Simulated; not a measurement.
# Dielectric response of Li2S (111) films, part 2 of 5

Wanted: ε of antifluorite Li2S (111) by finite fields on slabs, and the band edges against the vacuum where run.

Plane-wave DFT, PBE, built-in PAW (set soft_1); PAW set soft_1 (the session's first sound run).

So far, gap on the k-mesh (eV): step 2 (relaxation, 6 atoms, units 2) 3.58.

## 3. Atoms held, 6 atoms, units 2, field 0.05 V/Å

A sawtooth potential applies the field, turning back in the middle of the vacuum. With the dipole correction the typed value is the field outside the slab. The induced dipole is small, so the SCF threshold is tight.

Input file input.yaml:

```yaml
crystal:
  lattice:
    - [4.0446507879, -2.9e-09, 0.0]
    - [-2.0223253915, 3.5027703332, 0.0]
    - [0.0, 0.0, 22.9536653096]
  atoms:
    - { symbol: Li, position: [0.6666666667, 0.3333333333, 0.3996419068] }
    - { symbol: S, position: [0.3333333333, 0.6666666667, 0.4271863188] }
    - { symbol: Li, position: [0.0, 0.0, 0.4652998619] }
    - { symbol: Li, position: [0.3333333333, 0.6666666667, 0.5347001493] }
    - { symbol: S, position: [0.0, 0.0, 0.5728136639] }
    - { symbol: Li, position: [0.6666666667, 0.3333333333, 0.6003580992] }
kpoints:
  mp_grid: { grid: [6, 6, 1] }
hamiltonian:
  xc: pbe
  pseudopotentials: { kind: paw, paw: { folder: soft_1 } }
scf:
  occupations: { method: fixed }
  convergence: { dr2_threshold: 1.0e-10 }
efield:
  axis: 3
  dipole_correction: true
  ramp_position: 0.97
  ramp_width: 0.06
  amplitude: 0.05
output:
  write_potential: true
  write_density: true
  volumetric_format: npy
```

Run with:

```sh
$ dft run input.yaml --threads 4 --pin off --max-ram 8192MiB --backend cpu --events-out ev --progress --plain --runs-dir out
```

Numbers of over 12 decimals in the logs are rounded to 6 here.

The program printed:

```text
[...]
Crystal: 6 atoms, lattice volume = 325.196 Å³
Basis set: ecut = 420 eV, 6353 PW (Γ)
Bands: 18, of which v1, the nominal top of the filled ones, is band 12 counted from 1 (11 counted from 0)
Symmetry: 6 space group operations
k-points: 7 of 36 (time reversal used)
[...]
SCF iter   1: F=—  HF=-2632.176613 eV  |F-HF|=—  |Δ(HF+E_count)|=         —  Δρ=2.01e-2  dr2=4.86e0  ethr=3.10e-3  p=0.029 e·Å  D=1.59e-2 V/Å  ΔV_dip=-0.36 eV  dr2_dipole=1.58e-4  V_vac-E_F(+/−)=10.65/9.96 eV  ⟨swp⟩=6.4  Hψ=700  notcnv=0  defer=22
[...]
SCF iter  12: F=-2630.425546 eV  HF=-2630.425546 eV  |F-HF|=5.46e-12  |Δ(HF+E_count)|=  3.62e-10  Δρ=7.30e-8  dr2=1.71e-11  ethr=1.00e-12  p=0.022 e·Å  D=1.20e-2 V/Å  ΔV_dip=-0.27 eV  dr2_dipole=3.07e-14  V_vac-E_F(+/−)=5.15/4.38 eV  ⟨swp⟩=14.0  Hψ=760  notcnv=0
SCF 1 converged in 12 iterations: F = -2630.425546 eV  dr2 = 1.71e-11
[...]
WARN: The output density's exchange-correlation potential varies sharply where the density is thin. Do not read a vacuum level from v_tot or v_xc, or from such a field of the output density. On a cell that repeats whose density bears no net charge and no dipole along the vacuum's axis use v_es (v_loc + v_h of the components); under efield.dipole_correction with no amplitude use v_es + v_field, which holds any externa [...]
SCF converged after 12 iterations
[...]
Free energy (F): -2630.425546 eV
[...]
Internal energy: -2630.425546 eV  (E = F + TS)
E sigma→0 (E₀):  -2630.425546 eV
Fermi energy:    -2.775182 eV
Dipole field:    D = 0.011976 V/Å  (p = 0.021522 e·Å, saw-weighted, corrected)
Work function:   not extracted (applied field tilts the vacuum); planar V_es + V_field profile in the machine report
[...]
--- Band table (eV; the first three rows and the last of 7) ---
  k-point 0: bands = [... 8 lower, -3.0164, -3.0164, -2.7752, -2.7752, 0.7848, 1.2699, 1.9834, 2.5777, ... 2 higher]
  k-point 1: bands = [... 8 lower, -3.3924, -3.2786, -3.1658, -2.9458, 1.1797, 1.4972, 2.3386, 2.8014, ... 2 higher]
  k-point 2: bands = [... 8 lower, -4.0135, -3.6911, -3.2689, -3.1287, 1.5988, 2.1319, 2.4434, 3.2718, ... 2 higher]
  k-point 6: bands = [... 8 lower, -4.6077, -4.1121, -3.4274, -3.3912, 2.1816, 3.5140, 3.5687, 3.6136, ... 2 higher]
```

Elapsed: 1.1 s, on 4 threads of Intel Xeon Platinum 8559C (Emerald Rapids), shared host; peak memory 0.52 GiB; 3.8 s of CPU time.

This step gave:

| Item | Value |
| --- | --- |
| gap on the k-mesh | 3.560 eV |
| dipole along the normal | 0.02152 e·Å |

The dipole is 0.0215 e·Å, and the gap on the mesh 3.560 eV.

## 4. Atoms held, 6 atoms, units 2, field -0.05 V/Å

Changes to input.yaml since step 3:

```diff
@@ -25,3 +25,3 @@
   ramp_width: 0.06
-  amplitude: 0.05
+  amplitude: -0.05
 output:
```

The program printed:

```text
[...]
Crystal: 6 atoms, lattice volume = 325.196 Å³
Basis set: ecut = 420 eV, 6353 PW (Γ)
Bands: 18, of which v1, the nominal top of the filled ones, is band 12 counted from 1 (11 counted from 0)
Symmetry: 6 space group operations
k-points: 7 of 36 (time reversal used)
[...]
k-point 0: bands = [... 8 lower, -3.0164, -3.0164, -2.7752, -2.7752, 0.7848, 1.2699, 1.9834, 2.5777, ... 2 higher]
  k-point 1: bands = [... 8 lower, -3.3924, -3.2786, -3.1658, -2.9458, 1.1797, 1.4972, 2.3386, 2.8014, ... 2 higher]
  k-point 2: bands = [... 8 lower, -4.0135, -3.6911, -3.2689, -3.1287, 1.5988, 2.1319, 2.4434, 3.2718, ... 2 higher]
  k-point 6: bands = [... 8 lower, -4.6077, -4.1121, -3.4274, -3.3912, 2.1816, 3.5140, 3.5687, 3.6136, ... 2 higher]
[key lines of the parts left out:]
SCF converged after 12 iterations
Free energy (F): -2630.425546 eV
Fermi energy:    -2.775182 eV
Dipole field:    D = -0.011975 V/Å  (p = -0.021521 e·Å, saw-weighted, corrected)
```

The job ended after 1.1 s (4 threads; peak memory 0.51 GiB).

The dipole is -0.0215 e·Å, and the gap on the mesh 3.560 eV.

## 5. Response with the atoms held, 6 atoms, units 2

This step: plane-wave DFT, PBE, built-in PAW (set soft_1); response to a field along the normal, atoms held; PAW set soft_1.

The two fields give this film's response with the atoms held: the electronic part.

Numbers from this step:

| Property | Result |
| --- | --- |
| equivalent conductor thickness p/(ε₀AE) | 5.498 Å |
| distance between the outer atoms | 4.607 Å |
| thickness | 6.605 Å |

Local field over the applied field, running mean. From the potentials at -0.05 and 0.05 V/Å; running mean over 3.302 Å, taken twice. The local field over applied field by z:

```
z (Å)  local field over applied field
    5                           0.985
    6                           0.930
    7                           0.799
    8                           0.601
    9                           0.406
   10                           0.281
   11                           0.235
   12                           0.236
   13                           0.285
   14                           0.414
   15                           0.611
   16                           0.806
   17                           0.934
   18                           0.986
```

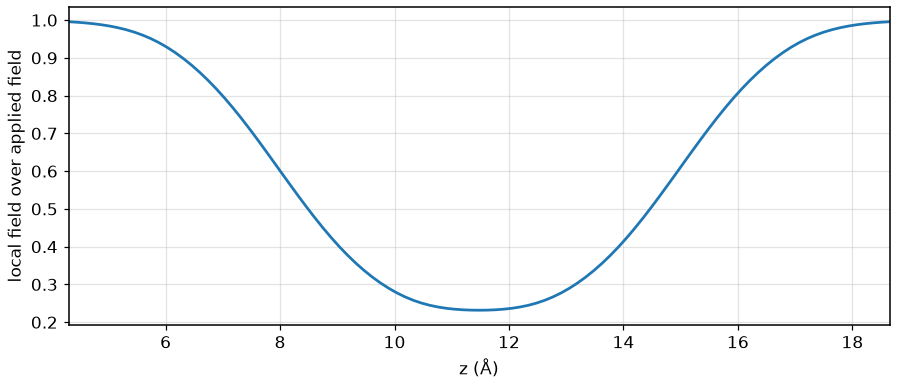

Local field over applied field, plotted against z.

Electrons, planar mean, per unit field. The induced electron density by z:

| z (Å) | induced electron density (e/Å³ per V/Å) |
| --- | --- |
| 6 | 9.2e-5 |
| 8 | 0.00232 |
| 10 | 3.0e-5 |
| 12 | 0.00269 |
| 14 | -0.00260 |
| 16 | -5.1e-4 |
| 18 | -1.1e-5 |

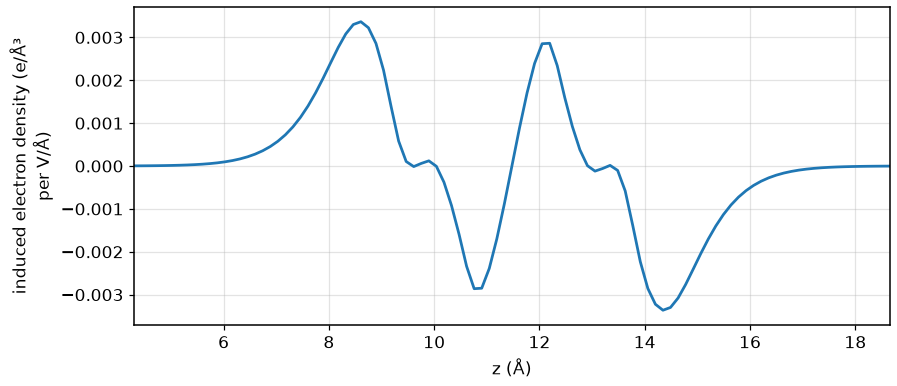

Induced electron density, plotted against z.

By hand: between -0.05 and 0.05 V/Å the dipole changes by 0.04304 e·Å, a slope of 0.4304 e·Å²/V. A perfect conductor of thickness t has p = ε₀AEt, so t = 180.95 × 0.4304 / 14.167 = 5.50 Å (e/ε₀ = 180.95 V·Å, A in Å²).

The induced dipole is that of a conductor 5.50 Å thick.

## 6. Relaxing in the field, 6 atoms, field 0.05 V/Å

This step: plane-wave DFT, PBE, built-in PAW (set soft_1); PAW set soft_1.

Now the atoms may follow the field. A weak field makes forces of meV/Å to tens of meV/Å, so the force tolerance is set well below the usual one.

Changes to input.yaml since step 4:

```diff
@@ -25,3 +25,6 @@
   ramp_width: 0.06
-  amplitude: -0.05
+  amplitude: 0.05
+relax:
+  f_tol: 0.0006
+  max_steps: 70
 output:
```

The program printed:

```text
[...]
Crystal: 6 atoms, lattice volume = 325.196 Å³
Basis set: ecut = 420 eV, 6353 PW (Γ), exchange–correlation on 60×60×320 points (8 copies of the dense FFT grid, shifted against one another)
Bands: 18, of which v1, the nominal top of the filled ones, is band 12 counted from 1 (11 counted from 0)
Symmetry: 6 space group operations
k-points: 7 of 36 (time reversal used)
[...]
SCF iter   1: F=—  HF=-2632.176640 eV  |F-HF|=—  |Δ(HF+E_count)|=         —  Δρ=2.01e-2  dr2=4.86e0  ethr=3.10e-3  p=0.029 e·Å  D=1.59e-2 V/Å  ΔV_dip=-0.36 eV  dr2_dipole=1.58e-4  V_vac-E_F(+/−)=10.65/9.96 eV  ⟨swp⟩=6.4  Hψ=700  notcnv=0  defer=22
[...]
SCF iter  12: F=-2630.425575 eV  HF=-2630.425575 eV  |F-HF|=6.82e-12  |Δ(HF+E_count)|=  3.72e-10  Δρ=7.74e-8  dr2=1.85e-11  ethr=1.00e-12  p=0.022 e·Å  D=1.20e-2 V/Å  ΔV_dip=-0.27 eV  dr2_dipole=6.97e-14  V_vac-E_F(+/−)=5.15/4.38 eV  ⟨swp⟩=7.4  Hψ=567  notcnv=0
SCF 1 converged in 12 iterations: F = -2630.425575 eV  dr2 = 1.85e-11
[...]
relax step   1: F+E_penalty+E_count = -2630.42557461 eV  Δ(F+E_penalty+E_count) = +0.000e0 eV  max|allowed force component| = 2.333e-2 eV/Å  Δτ_max = 0.0000 Å  (12 SCF iters, accepted)
[...]
SCF iter   9: F=-2630.425698 eV  HF=-2630.425698 eV  |F-HF|=7.73e-12  |Δ(HF+E_count)|=  1.59e-11  Δρ=3.91e-8  dr2=7.66e-12  ethr=1.00e-12  p=0.026 e·Å  D=1.47e-2 V/Å  ΔV_dip=-0.34 eV  dr2_dipole=6.74e-13  V_vac-E_F(+/−)=5.12/4.41 eV  ⟨swp⟩=7.6  Hψ=578  notcnv=0
SCF 2 converged in 9 iterations: F = -2630.425698 eV  dr2 = 7.66e-12
relax step   2: F+E_penalty+E_count = -2630.42569837 eV  Δ(F+E_penalty+E_count) = -1.238e-4 eV  max|allowed force component| = 1.536e-3 eV/Å  Δτ_max = 0.0039 Å  (9 SCF iters, accepted)
SCF iter   1: F=—  HF=-2630.425691 eV  |F-HF|=—  |Δ(HF+E_count)|=         —  Δρ=4.89e-6  dr2=4.28e-7  ethr=5.23e-8  p=0.026 e·Å  D=1.47e-2 V/Å  ΔV_dip=-0.34 eV  dr2_dipole=8.15e-8  V_vac-E_F(+/−)=5.12/4.41 eV  ⟨swp⟩=2.4  Hψ=278  notcnv=0  defer=25
[...]
SCF iter   5: F=-2630.425699 eV  HF=-2630.425699 eV  |F-HF|=1.96e-11  |Δ(HF+E_count)|=  3.84e-10  Δρ=1.38e-7  dr2=8.42e-11  ethr=1.00e-12  p=0.027 e·Å  D=1.47e-2 V/Å  ΔV_dip=-0.34 eV  dr2_dipole=1.16e-13  V_vac-E_F(+/−)=5.12/4.41 eV  ⟨swp⟩=6.0  Hψ=660  notcnv=0
SCF 3 converged in 5 iterations: F = -2630.425699 eV  dr2 = 8.42e-11
relax step   3: F+E_penalty+E_count = -2630.42569905 eV  Δ(F+E_penalty+E_count) = -6.749e-7 eV  max|allowed force component| = 1.066e-4 eV/Å  Δτ_max = 0.0003 Å  (5 SCF iters, accepted)
NSCF: frozen V_eff on 7 k-points
the band table was solved once a step of the walk had ended and its energy, with any forces and stress, was formed, with the checks that follow a solve (1211 applications of the Hamiltonian). They found nothing against the state; the energy, forces and stress were not computed again (output.eigenvalues in the input reference)
SCF converged after 5 iterations
[...]
Free energy (F): -2630.425699 eV
[...]
Internal energy: -2630.425699 eV  (E = F + TS)
E sigma→0 (E₀):  -2630.425699 eV
Fermi energy:    -2.776475 eV
Dipole field:    D = 0.014746 V/Å  (p = 0.026501 e·Å, saw-weighted, corrected)
Work function:   not extracted (applied field tilts the vacuum); planar V_es + V_field profile in the machine report
[...]
--- Forces (eV/Å), atoms counted from 1 ---
  atom   1  Li     0.00000000     0.00000000     0.00003581
  atom   2  S      0.00000000     0.00000000     0.00006242
  atom   3  Li     0.00000000    -0.00000000    -0.00010705
  atom   4  Li    -0.00000000     0.00000000    -0.00007250
  atom   5  S      0.00000000     0.00000000     0.00003564
  atom   6  Li     0.00000000    -0.00000000     0.00004325
  max |Σ_I F_I| component: 2.43e-6 eV/Å
--- Band table (eV; the first three rows and the last of 7) ---
  k-point 0: bands = [... 8 lower, -3.0153, -3.0153, -2.7765, -2.7765, 0.7929, 1.2609, 2.0213, 2.5896, ... 2 higher]
  k-point 1: bands = [... 8 lower, -3.3934, -3.2778, -3.1661, -2.9467, 1.1940, 1.4811, 2.3804, 2.8074, ... 2 higher]
  k-point 2: bands = [... 8 lower, -4.0134, -3.6906, -3.2697, -3.1291, 1.6015, 2.1355, 2.4363, 3.2937, ... 2 higher]
  k-point 6: bands = [... 8 lower, -4.6152, -4.1126, -3.4151, -3.4036, 2.1818, 3.5363, 3.5474, 3.6152, ... 2 higher]
--- Relaxed structure (3 steps of the walk, 3 accepted, 0 SCFs on fresh bases) ---
  F+E_penalty+E_count = -2630.42569905 eV   max|allowed force component| = 1.066e-4 eV/Å
  atoms:
    - { symbol: Li, position: [0.666667, 0.333333, 0.399799] }
    - { symbol: S, position: [0.333333, 0.666667, 0.427034] }
    - { symbol: Li, position: [0, 0, 0.465297] }
    - { symbol: Li, position: [0.333333, 0.666667, 0.534699] }
    - { symbol: S, position: [0, 0, 0.572661] }
    - { symbol: Li, position: [0.666667, 0.333333, 0.600510] }
```

It took 3.3 s on 4 threads; peak memory 0.56 GiB; 8.8 s of CPU time.

No atom moved by 0.005 Å in the relaxation.

Numbers from this step:

- gap on the k-mesh: 3.569 eV
- dipole along the normal: 0.02650 e·Å

The relaxation took 3 steps and lowered the energy by 1.2e-4 eV; the largest force on the free atoms ends at 1.1e-4 eV/Å.

The dipole is 0.0265 e·Å, and the gap on the mesh 3.569 eV.

## 7. Relaxing in the field, 6 atoms, field -0.05 V/Å

The opposite sign, again from the field-free geometry; the difference of the two cancels what relaxes without a field.

Changes to input.yaml since step 6:

```diff
@@ -25,3 +25,3 @@
   ramp_width: 0.06
-  amplitude: 0.05
+  amplitude: -0.05
 relax:
```

The program printed:

```text
[...]
Crystal: 6 atoms, lattice volume = 325.196 Å³
Basis set: ecut = 420 eV, 6353 PW (Γ), exchange–correlation on 60×60×320 points (8 copies of the dense FFT grid, shifted against one another)
Bands: 18, of which v1, the nominal top of the filled ones, is band 12 counted from 1 (11 counted from 0)
Symmetry: 6 space group operations
k-points: 7 of 36 (time reversal used)
[...]
F+E_penalty+E_count = -2630.42569905 eV   max|allowed force component| = 1.068e-4 eV/Å
  atoms:
    - { symbol: Li, position: [0.666667, 0.333333, 0.399490] }
    - { symbol: S, position: [0.333333, 0.666667, 0.427339] }
    - { symbol: Li, position: [0, 0, 0.465301] }
    - { symbol: Li, position: [0.333333, 0.666667, 0.534703] }
    - { symbol: S, position: [0, 0, 0.572966] }
    - { symbol: Li, position: [0.666667, 0.333333, 0.600201] }
[key lines of the parts left out:]
SCF converged after 5 iterations
Free energy (F): -2630.425699 eV
Fermi energy:    -2.776475 eV
Dipole field:    D = -0.014746 V/Å  (p = -0.026501 e·Å, saw-weighted, corrected)
```

The job ended after 2.2 s (4 threads; peak memory 0.52 GiB).

No atom moved by 0.005 Å in the relaxation.

The relaxation took 3 steps and lowered the energy by 1.2e-4 eV; the largest force on the free atoms ends at 1.1e-4 eV/Å.

The dipole is -0.0265 e·Å, and the gap on the mesh 3.569 eV.

## 8. Response with the atoms relaxed, 6 atoms, units 2

This step: plane-wave DFT, PBE, built-in PAW (set soft_1); response to a field along the normal, atoms relaxed; PAW set soft_1.

The two relaxed runs give the static response.

Numbers from this step:

```
equivalent conductor thickness p/(ε₀AE) : 6.769 Å
```

Local field over the applied field, running mean. From the potentials at -0.05 and 0.05 V/Å; running mean over 3.302 Å, taken twice. The local field over applied field by z:

| z (Å) | local field over applied field |
| --- | --- |
| 5 | 0.986 |
| 6 | 0.896 |
| 7 | 0.702 |
| 8 | 0.480 |
| 9 | 0.228 |
| 10 | 0.183 |
| 11 | 0.116 |
| 12 | 0.119 |
| 13 | 0.185 |
| 14 | 0.236 |
| 15 | 0.492 |
| 16 | 0.709 |
| 17 | 0.906 |
| 18 | 0.987 |

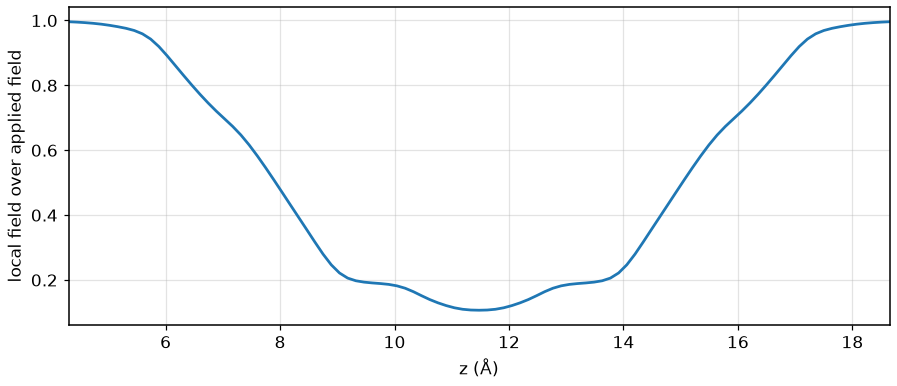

Local field over applied field against z.

The induced dipole is that of a conductor 6.77 Å thick.

## 9. Relaxing the slab, 9 atoms, units 3

This step: plane-wave DFT, PBE, built-in PAW (set soft_1); PAW set soft_1.

System of this step: Li2S (111), 3 units. The cell holds 9 atoms: 6 Li and 3 S. Its edges and angles: a = 4.045 Å, b = 4.045 Å, c = 26.256 Å, α = 90.0°, β = 90.0°, γ = 120.0°. It derives from Li2S (antifluorite Li2S). Vacuum lies along c.

The next thickness, treated alike, so that differences show the interior and the faces cancel.

Input file input.yaml:

```yaml
crystal:
  lattice:
    - [4.04465079, 0.0, 0.0]
    - [-2.02232539, 3.50277033, 0.0]
    - [0.0, 0.0, 26.2561088494]
  atoms:
    - { symbol: Li, position: [0.66666667, 0.33333333, 0.3427773724] }
    - { symbol: S, position: [0.33333333, 0.66666667, 0.3742218979] }
    - { symbol: Li, position: [0.0, 0.0, 0.4056664234] }
    - { symbol: Li, position: [0.33333333, 0.66666667, 0.4685554745] }
    - { symbol: S, position: [0.0, 0.0, 0.5] }
    - { symbol: Li, position: [0.66666667, 0.33333333, 0.5314445255] }
    - { symbol: Li, position: [0.0, 0.0, 0.5943335766] }
    - { symbol: S, position: [0.66666667, 0.33333333, 0.6257781021] }
    - { symbol: Li, position: [0.33333333, 0.66666667, 0.6572226276] }
kpoints:
  mp_grid: { grid: [6, 6, 1] }
hamiltonian:
  xc: pbe
  pseudopotentials: { kind: paw, paw: { folder: soft_1 } }
scf:
  occupations: { method: fixed }
  convergence: { dr2_threshold: 1.0e-09 }
efield:
  axis: 3
  dipole_correction: true
  ramp_position: 0.97
  ramp_width: 0.06
relax:
  f_tol: 0.003
  max_steps: 100
output:
  eigenvalues: true
  write_potential: true
  write_density: true
  volumetric_format: npy
  elf: true
```

The program printed:

```text
[...]
Crystal: 9 atoms, lattice volume = 371.983 Å³
Basis set: ecut = 420 eV, 7299 PW (Γ), exchange–correlation on 60×60×360 points (8 copies of the dense FFT grid, shifted against one another)
Bands: 27, of which v1, the nominal top of the filled ones, is band 18 counted from 1 (17 counted from 0)
Symmetry: 6 space group operations
[...]
- { symbol: Li, position: [2.1445759007059815e-19, 0, 0.406559] }
    - { symbol: Li, position: [0.333333, 0.666667, 0.468325] }
    - { symbol: S, position: [0, 0, 0.500000] }
    - { symbol: Li, position: [0.666667, 0.333333, 0.531675] }
    - { symbol: Li, position: [-2.144573864600805e-19, 0, 0.593441] }
    - { symbol: S, position: [0.666667, 0.333333, 0.626266] }
    - { symbol: Li, position: [0.333333, 0.666667, 0.650438] }
[key lines of the parts left out:]
SCF converged after 6 iterations
Free energy (F): -3945.930708 eV
Fermi energy:    -2.108879 eV
Dipole field:    D = -0.000000 V/Å  (p = -0.000000 e·Å, saw-weighted, corrected)
Work function:   Φ+ = 4.7240 eV   Φ− = 4.7240 eV
```

It took 8.1 s on 4 threads; peak memory 0.68 GiB; 27 s of CPU time.

The steps of the relaxation:

```csv
step,energy less that of the first step (eV),largest force component (eV/Å)
1,0.0000,0.3919
2,-0.0694,0.0535
3,-0.0716,0.0178
4,-0.0717,0.0099
5,-0.0718,0.0005
```

The run keeps the 6 symmetry operations that it works with, so distortions that break them were not tested.

The atoms that moved most (Å):

```csv
atom,dx,dy,dz,length
Li9,0.000,0.000,-0.178,0.178
Li1,0.000,0.000,0.178,0.178
Li3,0.000,0.000,0.023,0.023
Li7,0.000,0.000,-0.023,0.023
S8,0.000,0.000,0.013,0.013
S2,0.000,0.000,-0.013,0.013
Li4,0.000,0.000,-0.006,0.006
Li6,0.000,0.000,0.006,0.006
```

The relaxation took 5 steps and lowered the energy by 0.072 eV; the largest force on the free atoms ends at 4.7e-4 eV/Å.

The gap is 3.62 eV, with the valence edge 4.72 eV and the conduction edge 1.11 eV under the upper vacuum level.

(Part 2 of 5 ends here.)

[Logs are printed without paths, hosts, clocks, repeated set-up lines and the standing remarks that a program may print on its own settings, such as how far it seeks lower states.]

[Hosts, paths, dates, database ids (printed as entryN), source tags and the programs' standing remarks are cut or masked in the printed files.]

[Maps of the electrostatic potential energy from the program leave out the sawtooth potential of an applied field or a dipole correction, so their vacuum need not be flat; planar profiles and work functions include it.]
